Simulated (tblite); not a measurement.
# Geometry relaxation, with input and output: C$_{3}$H$_{13}$NOSi$_{3}$

System: C$_{3}$H$_{13}$NOSi$_{3}$.
Method: GFN2-xTB geometry optimisation, gas phase (tblite 0.8.0).

It belongs to a series of runs on one base structure; here: H on Si replaced by NHCOCH3.

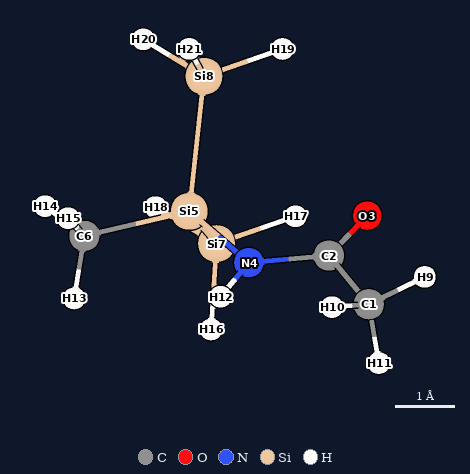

**Figure 1.** The starting structure (ball-and-stick view, seen at a tilt; atoms are numbered from 1 in the order of the input).

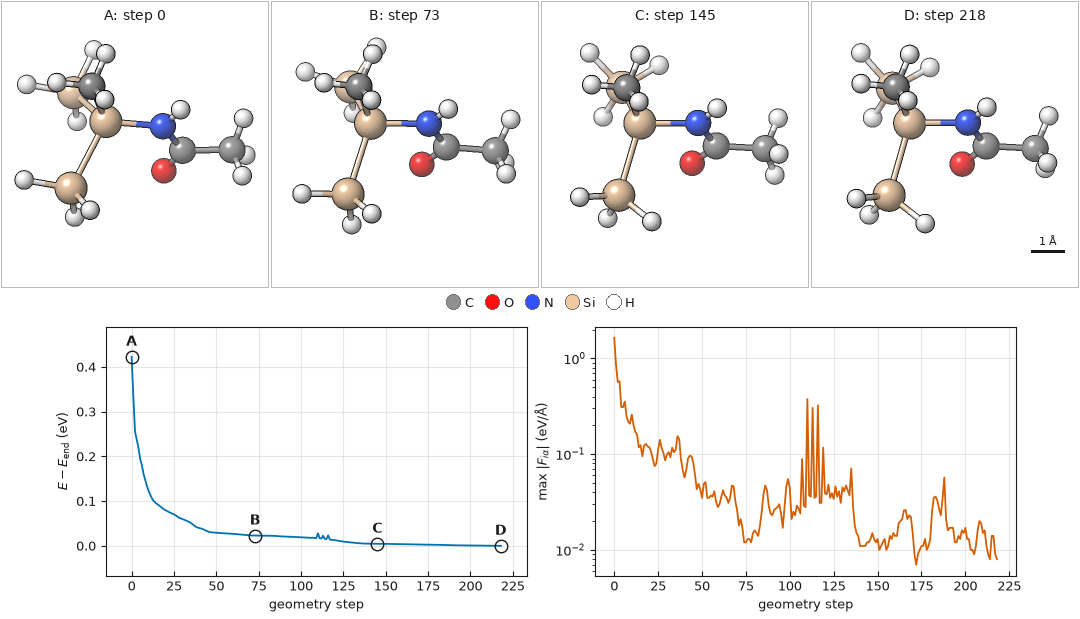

**Figure 2.** Frames of the relaxation (ball-and-stick view, seen at a tilt) above the curves, on which the letters mark them (steps are counted from 0).

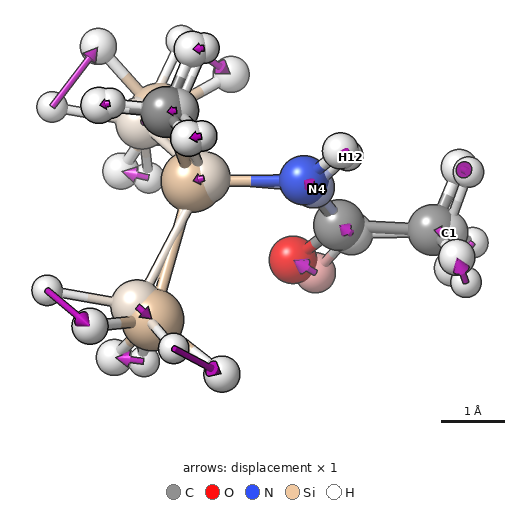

**Figure 3.** Start (faint) and end (solid) with the displacements as pink arrows, at true length (ball-and-stick view, seen at a tilt). The two geometries are laid on each other by the best rigid fit. The energy falls by 0.423 eV in 218 geometry steps. The largest force component goes from 1.6 to 0.008 eV/Å. The atom that moves furthest after the best rigid fit is H20 (1.24 Å). By element the largest moves are H 1.24 Å, O 0.47 Å, Si 0.34 Å, C 0.29 Å, N 0.25 Å. Among the contacts that change: Si5–C6 1.863 → 1.920 Å, C2–N4 1.370 → 1.337 Å, N4–Si5 1.763 → 1.791 Å, Si7–H17 1.488 → 1.462 Å. Among the angles that change: Si7–Si5–Si8 104.2° → 120.7°, Si5–N4–H12 116.7° → 128.3°, C2–N4–Si5 121.8° → 111.9°. (Atoms are counted from 1 in the order of the input.)

The input and output of the run follow.

Input file
```
{"job": {"kind": "relax", "xc": "GFN2-xTB", "basis": "xTB"}, "charge": 0, "multiplicity": 1}
C      3.323400     0.027400     0.550900
C      1.863100     0.450900     0.497900
O      1.508100     1.542000     0.908700
N      1.044100    -0.500300    -0.051000
Si    -0.693300    -0.248900    -0.210800
C     -1.452500    -1.760900    -0.990800
Si    -1.228600     1.585700    -1.541300
Si    -1.773200     0.170000     1.792200
H      3.822700     0.546100     1.373600
H      3.403500    -1.048300     0.719800
H      3.790500     0.293100    -0.396400
H      1.407500    -1.395100    -0.367300
H     -1.015900    -1.958900    -1.961900
H     -2.524500    -1.651400    -1.122800
H     -1.279500    -2.636100    -0.364100
H     -0.554400     1.441800    -2.843100
H     -0.839500     2.880000    -0.919700
H     -2.697400     1.583700    -1.782700
H     -1.389600     1.460700     2.411400
H     -3.242500     0.171900     1.557700
H     -1.481000    -0.936400     2.739200
```

The first line tells a small driver script what to run in tblite; the rest is the geometry in Å.

Run as:
```bash
OMP_NUM_THREADS=1 python <driver script> task.json out
```

Log
```
step      E/eV     max force
  0    -686.57786    1.739
  1    -686.66578    0.960
  2    -686.74511    0.691
  3    -686.76325    0.737
  4    -686.78075    0.371
  5    -686.80570    0.324
  6    -686.81935    0.388
  7    -686.83919    0.285
  8    -686.85283    0.257
  9    -686.86679    0.238
 10    -686.87735    0.279
 11    -686.88671    0.217
 12    -686.89457    0.205
 13    -686.90034    0.178
 14    -686.90420    0.124
 15    -686.90696    0.135
 16    -686.90955    0.112
 17    -686.91268    0.141
 18    -686.91600    0.156
 19    -686.91884    0.128
 20    -686.92104    0.127
 21    -686.92303    0.110
 22    -686.92508    0.117
 23    -686.92696    0.113
 24    -686.92857    0.090
 25    -686.93024    0.118
 26    -686.93241    0.152
 27    -686.93510    0.147
 28    -686.93767    0.108
 29    -686.93946    0.107
 30    -686.94076    0.125
 31    -686.94218    0.119
 32    -686.94384    0.094
 33    -686.94552    0.117
 34    -686.94728    0.107
 35    -686.94952    0.136
 36    -686.95247    0.196
 37    -686.95572    0.181
 38    -686.95829    0.104
 39    -686.95979    0.082
 40    -686.96083    0.071
 41    -686.96194    0.089
 42    -686.96325    0.094
 43    -686.96486    0.106
 44    -686.96673    0.121
 45    -686.96850    0.096
 46    -686.96970    0.063
 47    -686.97035    0.047
 48    -686.97072    0.054
 49    -686.97103    0.058
 50    -686.97134    0.052
 51    -686.97164    0.049
 52    -686.97195    0.054
 53    -686.97222    0.040
 54    -686.97245    0.041
 55    -686.97265    0.046
 56    -686.97289    0.044
 57    -686.97319    0.052
 58    -686.97349    0.039
 59    -686.97371    0.030
 60    -686.97388    0.031
 61    -686.97410    0.044
 62    -686.97444    0.059
 63    -686.97488    0.054
 64    -686.97525    0.038
 65    -686.97551    0.037
 66    -686.97577    0.037
 67    -686.97614    0.052
 68    -686.97664    0.053
 69    -686.97708    0.036
 70    -686.97733    0.032
 71    -686.97747    0.024
 72    -686.97758    0.024
 73    -686.97768    0.019
 74    -686.97774    0.014
 75    -686.97777    0.014
 76    -686.97779    0.014
 77    -686.97782    0.014
 78    -686.97787    0.017
 79    -686.97793    0.021
 80    -686.97799    0.019
 81    -686.97805    0.016
 82    -686.97810    0.015
 83    -686.97816    0.021
 84    -686.97828    0.034
 85    -686.97850    0.053
 86    -686.97883    0.061
 87    -686.97920    0.051
 88    -686.97947    0.032
 89    -686.97964    0.034
 90    -686.97977    0.036
 91    -686.97995    0.033
 92    -686.98016    0.030
 93    -686.98035    0.038
 94    -686.98050    0.040
 95    -686.98063    0.031
 96    -686.98079    0.019
 97    -686.98090    0.040
 98    -686.98110    0.063
 99    -686.98138    0.075
100    -686.98168    0.060
101    -686.98191    0.028
102    -686.98208    0.026
103    -686.98223    0.028
104    -686.98239    0.036
105    -686.98256    0.030
106    -686.98276    0.030
107    -686.98232    0.099
108    -686.98310    0.032
109    -686.98329    0.032
110    -686.97238    0.415
111    -686.98376    0.041
112    -686.98407    0.039
113    -686.97784    0.357
114    -686.98502    0.041
115    -686.98564    0.037
116    -686.97721    0.379
117    -686.98652    0.032
118    -686.98705    0.033
119    -686.98732    0.136
120    -686.98817    0.044
121    -686.98846    0.045
122    -686.98945    0.053
123    -686.98993    0.038
124    -686.99061    0.041
125    -686.99108    0.036
126    -686.99170    0.048
127    -686.99204    0.039
128    -686.99235    0.044
129    -686.99262    0.035
130    -686.99287    0.052
131    -686.99330    0.050
132    -686.99384    0.051
133    -686.99432    0.046
134    -686.99478    0.050
135    -686.99490    0.085
136    -686.99529    0.032
137    -686.99547    0.024
138    -686.99561    0.019
139    -686.99567    0.021
140    -686.99572    0.012
141    -686.99580    0.012
142    -686.99587    0.013
143    -686.99590    0.013
144    -686.99594    0.015
145    -686.99600    0.014
146    -686.99607    0.015
147    -686.99613    0.016
148    -686.99618    0.014
149    -686.99623    0.013
150    -686.99629    0.014
151    -686.99634    0.011
152    -686.99637    0.013
153    -686.99640    0.013
154    -686.99645    0.014
155    -686.99651    0.015
156    -686.99656    0.015
157    -686.99661    0.014
158    -686.99665    0.018
159    -686.99670    0.019
160    -686.99677    0.019
161    -686.99686    0.020
162    -686.99696    0.021
163    -686.99707    0.022
164    -686.99718    0.022
165    -686.99729    0.026
166    -686.99740    0.027
167    -686.99754    0.031
168    -686.99769    0.025
169    -686.99780    0.022
170    -686.99786    0.017
171    -686.99789    0.011
172    -686.99791    0.010
173    -686.99793    0.010
174    -686.99796    0.011
175    -686.99798    0.013
176    -686.99801    0.012
177    -686.99805    0.013
178    -686.99808    0.010
179    -686.99811    0.015
180    -686.99816    0.019
181    -686.99822    0.027
182    -686.99831    0.037
183    -686.99843    0.039
184    -686.99860    0.034
185    -686.99877    0.030
186    -686.99892    0.026
187    -686.99903    0.034
188    -686.99898    0.076
189    -686.99920    0.023
190    -686.99927    0.019
191    -686.99942    0.017
192    -686.99946    0.018
193    -686.99952    0.019
194    -686.99956    0.013
195    -686.99959    0.013
196    -686.99964    0.017
197    -686.99969    0.020
198    -686.99974    0.017
199    -686.99979    0.017
200    -686.99986    0.018
201    -686.99992    0.017
202    -686.99997    0.014
203    -687.00001    0.011
204    -687.00003    0.011
205    -687.00006    0.011
206    -687.00010    0.012
207    -687.00015    0.017
208    -687.00021    0.024
209    -687.00027    0.027
210    -687.00035    0.022
211    -687.00041    0.017
212    -687.00045    0.015
213    -687.00048    0.012
214    -687.00051    0.011
215    -687.00054    0.014
216    -687.00056    0.016
217    -687.00058    0.014
218    -687.00060    0.009
```

Trajectory as extended XYZ (Å, eV, eV/Å), 5 of the 219 frames kept, from step=0 to step=218
```
21
Properties=species:S:1:pos:R:3:forces:R:3 step=0 energy=-686.57786
C     3.3234    0.0274    0.5509   -0.0880  -0.1330   0.2610
C     1.8631    0.4509    0.4979    0.4260  -0.3020   0.0090
O     1.5081    1.5420    0.9087   -0.5120  -0.9450  -0.5070
N     1.0441   -0.5003   -0.0510   -0.2370   0.3800   0.1410
Si   -0.6933   -0.2489   -0.2108   -0.3680   1.6400   0.4450
C    -1.4525   -1.7609   -0.9908    0.0850  -0.9440  -0.1770
Si   -1.2286    1.5857   -1.5413    0.1920   0.2240  -0.0270
Si   -1.7732    0.1700    1.7922    0.0830  -0.0880   0.4890
H     3.8227    0.5461    1.3736   -0.0580   0.0090  -0.2750
H     3.4035   -1.0483    0.7198    0.0660   0.1190  -0.1210
H     3.7905    0.2931   -0.3964    0.0710  -0.0370   0.1010
H     1.4075   -1.3951   -0.3673    0.3430   0.4820   0.2430
H    -1.0159   -1.9589   -1.9619   -0.0440  -0.1620  -0.1800
H    -2.5245   -1.6514   -1.1228    0.1270   0.0600   0.0580
H    -1.2795   -2.6361   -0.3641   -0.1320  -0.0900  -0.1490
H    -0.5544    1.4418   -2.8431   -0.1260   0.2230  -0.0530
H    -0.8395    2.8800   -0.9197   -0.1890  -0.4030  -0.3050
H    -2.6974    1.5837   -1.7827    0.3740   0.0790   0.0130
H    -1.3896    1.4607    2.4114   -0.1750  -0.4010  -0.1180
H    -3.2425    0.1719    1.5577    0.3420   0.0200   0.1190
H    -1.4810   -0.9364    2.7392   -0.1790   0.2680   0.0330
21
Properties=species:S:1:pos:R:3:forces:R:3 step=54 energy=-686.97245
C     3.1300    0.1134    0.5660   -0.0020  -0.0010   0.0020
C     1.6482    0.3794    0.4658   -0.0060  -0.0200  -0.0070
O     1.1130    1.4046    0.8593    0.0200   0.0100   0.0020
N     0.8843   -0.5616   -0.1034    0.0000  -0.0220  -0.0100
Si   -0.8497   -0.1412   -0.1981    0.0080   0.0010   0.0110
C    -1.4780   -1.7702   -1.0024    0.0060   0.0000   0.0010
Si   -1.0160    1.6375   -1.6966   -0.0140   0.0310  -0.0220
Si   -1.6227    0.0629    1.9940   -0.0070   0.0050   0.0060
H     3.5754    0.7764    1.3016   -0.0060   0.0250   0.0000
H     3.3195   -0.9216    0.8405   -0.0080  -0.0100   0.0090
H     3.5902    0.3057   -0.4023   -0.0010   0.0070  -0.0060
H     1.3093   -1.4110   -0.4366    0.0350  -0.0140   0.0010
H    -1.0167   -1.9556   -1.9694   -0.0120   0.0110  -0.0100
H    -2.5504   -1.7242   -1.1604    0.0070   0.0160   0.0110
H    -1.2797   -2.6372   -0.3770   -0.0200   0.0000   0.0070
H    -0.2428    1.4458   -2.9356    0.0040  -0.0110   0.0020
H    -0.5944    2.9219   -1.1466    0.0000   0.0050   0.0030
H    -2.4118    1.8000   -2.1298    0.0010  -0.0130   0.0000
H    -1.2285    1.3035    2.6522   -0.0080   0.0030   0.0050
H    -3.0929    0.0253    2.0039   -0.0030  -0.0130  -0.0050
H    -1.1951   -1.0368    2.8746    0.0060  -0.0080  -0.0020
21
Properties=species:S:1:pos:R:3:forces:R:3 step=109 energy=-686.98329
C     3.1382    0.0923    0.5559   -0.0180   0.0130   0.0060
C     1.6606    0.3741    0.4430   -0.0040  -0.0090   0.0030
O     1.1386    1.4170    0.8096   -0.0210  -0.0040   0.0000
N     0.8808   -0.5717   -0.0941    0.0010  -0.0010  -0.0030
Si   -0.8431   -0.0955   -0.1776    0.0210  -0.0180   0.0000
C    -1.5461   -1.6796   -1.0058   -0.0010  -0.0120  -0.0010
Si   -0.9750    1.6597   -1.7092   -0.0010   0.0150  -0.0130
Si   -1.6062    0.0051    2.0266    0.0210  -0.0080  -0.0180
H     3.6275    0.9121    1.0722    0.0090   0.0280   0.0120
H     3.3045   -0.8319    1.1049   -0.0120  -0.0230   0.0030
H     3.5683   -0.0115   -0.4384   -0.0020  -0.0100  -0.0200
H     1.2920   -1.4392   -0.3988   -0.0010   0.0070  -0.0050
H    -1.1134   -1.8610   -1.9863   -0.0130  -0.0030  -0.0030
H    -2.6175   -1.5731   -1.1397    0.0010  -0.0060  -0.0080
H    -1.3837   -2.5709   -0.4054   -0.0040  -0.0050   0.0040
H    -0.0316    1.5155   -2.8311    0.0050   0.0040   0.0150
H    -0.7531    2.9851   -1.1405    0.0040   0.0100   0.0150
H    -2.3078    1.6898   -2.3330    0.0060  -0.0140   0.0170
H    -1.5222    1.3246    2.6438    0.0100   0.0280  -0.0030
H    -3.0207   -0.3934    2.0880   -0.0040  -0.0030  -0.0080
H    -0.8988   -0.9306    2.9154    0.0010   0.0100   0.0070
21
Properties=species:S:1:pos:R:3:forces:R:3 step=164 energy=-686.99718
C     3.1053    0.0356    0.5446   -0.0060   0.0080  -0.0020
C     1.6304    0.3110    0.3981    0.0020  -0.0020  -0.0120
O     1.0938    1.3481    0.7670    0.0210  -0.0060  -0.0030
N     0.8608   -0.6326   -0.1536   -0.0100  -0.0030   0.0170
Si   -0.8596   -0.1337   -0.2109    0.0150  -0.0060   0.0030
C    -1.6086   -1.6880   -1.0519    0.0030  -0.0020  -0.0050
Si   -0.9403    1.7136   -1.6295   -0.0010   0.0000  -0.0200
Si   -1.5360    0.0404    2.0136    0.0110  -0.0010   0.0080
H     3.6322    0.9623    0.7524   -0.0040   0.0080   0.0080
H     3.2580   -0.6487    1.3783    0.0000  -0.0070  -0.0040
H     3.5044   -0.4207   -0.3590   -0.0120   0.0010   0.0040
H     1.2724   -1.5020   -0.4523   -0.0100   0.0130  -0.0080
H    -1.1914   -1.8631   -2.0401    0.0000  -0.0050  -0.0060
H    -2.6784   -1.5556   -1.1744    0.0020   0.0020   0.0070
H    -1.4601   -2.5921   -0.4672   -0.0020   0.0030   0.0040
H     0.2476    1.8593   -2.4816    0.0010  -0.0040  -0.0010
H    -1.1106    2.9712   -0.9068   -0.0130   0.0090   0.0060
H    -2.0784    1.6102   -2.5588    0.0150   0.0020   0.0090
H    -1.8832    1.4103    2.3905   -0.0050  -0.0060  -0.0130
H    -2.7353   -0.7749    2.2672   -0.0010   0.0040   0.0090
H    -0.5317   -0.4337    2.9740   -0.0050  -0.0070  -0.0010
21
Properties=species:S:1:pos:R:3:forces:R:3 step=218 energy=-687.00060
C     3.1090    0.0286    0.5259   -0.0060   0.0010   0.0000
C     1.6326    0.3070    0.4039   -0.0030  -0.0040   0.0020
O     1.1027    1.3441    0.7807    0.0020  -0.0020  -0.0040
N     0.8576   -0.6338   -0.1465   -0.0050   0.0000   0.0030
Si   -0.8612   -0.1348   -0.2038    0.0050   0.0000  -0.0080
C    -1.6205   -1.6977   -1.0195   -0.0030   0.0010   0.0030
Si   -0.9354    1.6987   -1.6435    0.0030   0.0000   0.0020
Si   -1.5307    0.0696    2.0202   -0.0010  -0.0040  -0.0030
H     3.6050    0.8752    0.9913   -0.0030   0.0050  -0.0020
H     3.2676   -0.8616    1.1321    0.0010  -0.0050   0.0010
H     3.5349   -0.1436   -0.4610    0.0020   0.0000  -0.0020
H     1.2683   -1.4976   -0.4617    0.0000   0.0060  -0.0010
H    -1.2202   -1.8877   -2.0120    0.0020   0.0030   0.0060
H    -2.6919   -1.5641   -1.1254   -0.0020   0.0010  -0.0040
H    -1.4662   -2.5939   -0.4241    0.0050   0.0000  -0.0020
H     0.3292    1.9532   -2.3441   -0.0020   0.0010   0.0010
H    -1.3129    2.9294   -0.9497    0.0030  -0.0020   0.0020
H    -1.9362    1.5084   -2.7064    0.0000  -0.0060   0.0000
H    -1.8424    1.4527    2.3764    0.0000   0.0020   0.0030
H    -2.7542   -0.7072    2.2802   -0.0010   0.0000   0.0020
H    -0.5440   -0.4279    2.9864    0.0010   0.0010   0.0010
```

Summary

| quantity | value |
| --- | --- |
| outcome | converged |
| total energy | −687.0006 eV |
| hardware | 1 CPU thread, shared host |
| wall time | 2.3 s |
| peak memory | 0.19 GiB |

Hardware: one thread of Arm Neoverse V1. The machine was shared with other jobs.
